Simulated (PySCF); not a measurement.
C$_{4}$H$_{10}$OSSi

```yaml
atoms:
  - { symbol: C, position_ang: [-3.3957, -0.4402, 0.3630] }
  - { symbol: C, position_ang: [-2.0965, -0.6820, 0.3082] }
  - { symbol: Si, position_ang: [-0.8278, 0.5640, -0.2827] }
  - { symbol: S, position_ang: [-0.7909, 2.3533, 0.9429] }
  - { symbol: O, position_ang: [0.5545, -0.2556, -0.1126] }
  - { symbol: C, position_ang: [1.8833, 0.1871, -0.2159] }
  - { symbol: C, position_ang: [2.7896, -0.7425, 0.5747] }
  - { symbol: H, position_ang: [-3.8059, 0.5141, 0.0753] }
  - { symbol: H, position_ang: [-4.1089, -1.1765, 0.7002] }
  - { symbol: H, position_ang: [-1.7296, -1.6553, 0.6079] }
  - { symbol: H, position_ang: [-1.0410, 1.1260, -1.6102] }
  - { symbol: H, position_ang: [-0.5943, 1.7274, 2.0944] }
  - { symbol: H, position_ang: [2.1676, 0.1914, -1.2744] }
  - { symbol: H, position_ang: [1.9611, 1.2127, 0.1638] }
  - { symbol: H, position_ang: [2.5149, -0.7261, 1.6262] }
  - { symbol: H, position_ang: [2.6892, -1.7599, 0.2059] }
  - { symbol: H, position_ang: [3.8235, -0.4258, 0.4729] }
```

Geometry: GFN2-xTB.

Theory: PySCF 2.14.0, PBE0/pcSseg-1, SCF density, gas phase, non-relativistic.

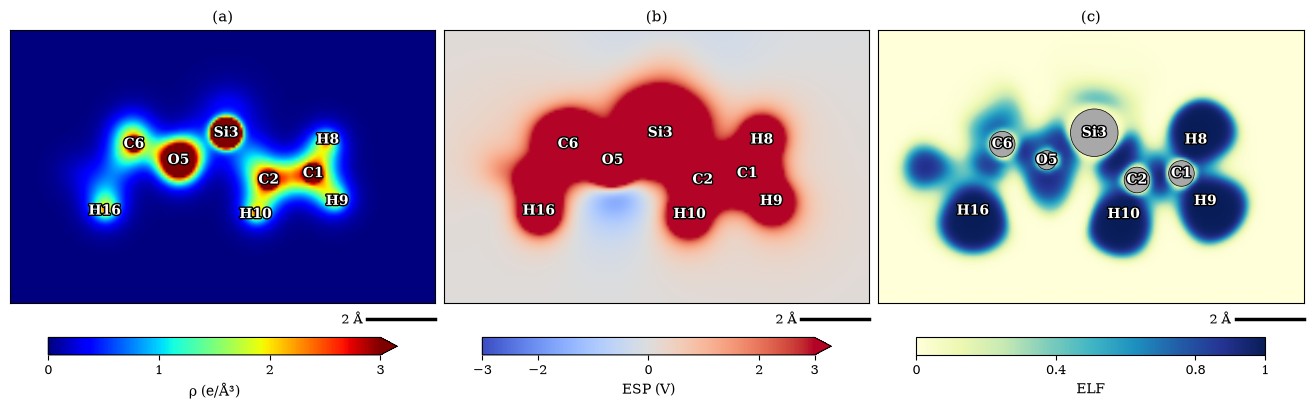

Figure 1. (a) total electron density; (b) electrostatic potential; (c) ELF on the plane of atoms C2, C1 and H9. Grey discs cover the atomic cores in the ELF map.

> What does the map show?

- The section cuts through C, Si, O and H sites.
- C–C (1.32 Å): ρ at the midpoint is about 2.3 e/Å³; the ELF peaks at about 0.95 between the atoms (a short, multiple covalent bond).
- C–O (1.40 Å): ρ at the midpoint is about 2 e/Å³, with its minimum of 1.7 e/Å³ about 0.5 Å from C; the ELF peaks at about 0.90 between the atoms, as expected for a polar covalent bond.
- Si–O (1.62 Å): ρ is about 1.2 e/Å³ halfway; the ELF peaks at about 0.85 between the atoms; a short, strongly polar bond.
- C–Si (1.87 Å): the density is about 0.97 e/Å³ at the midpoint; the ELF peaks at about 0.95 between the atoms, as expected for a shared electron pair.
- C–H (1.08 Å): ρ at the midpoint is about 2 e/Å³; the ELF climbs to about 1 towards the hydrogen, as it does in any bond to H: an ordinary covalent bond to hydrogen.
- The ELF also peaks beside O5, away from the bonds: lone-pair regions.
- In this plane, outside the dense part of the molecule, the potential is most negative (−1.6 V) near O5.

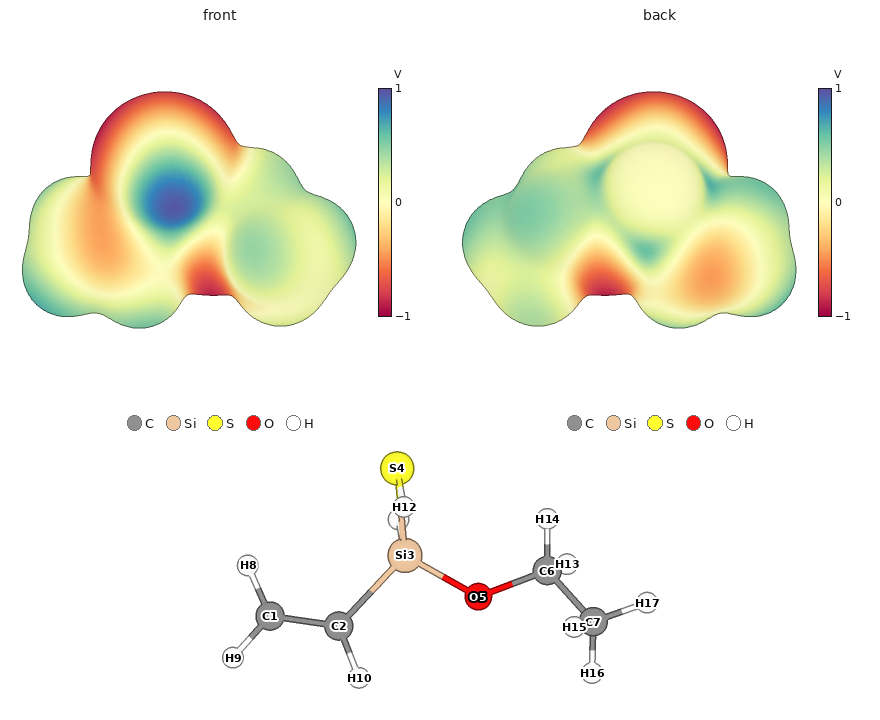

Figure 2. The electrostatic potential painted on the density surface at 0.001 e/bohr³, seen from the front and from behind; the colour scale runs from red (negative) to blue (positive). The bare structure is drawn below in the same view.

> Describe the electrostatic potential map.

The most negative region (about −0.9 V, or −21 kcal/mol for a unit charge) lies over S4 and O5, the most positive (about +0.9 V, or +21 kcal/mol for a unit charge) over H12.

> What dipole moment does the calculation give?

Its dipole moment is 1.37 D.

Time and hardware: the PBE0/pcSseg-1 NMR shielding run behind this (17 atoms in its input) took 2.9 min (wall time) on one thread of Intel Xeon at 2.5 GHz, with a peak memory of 0.88 GiB. The host was shared, so the time is rough.
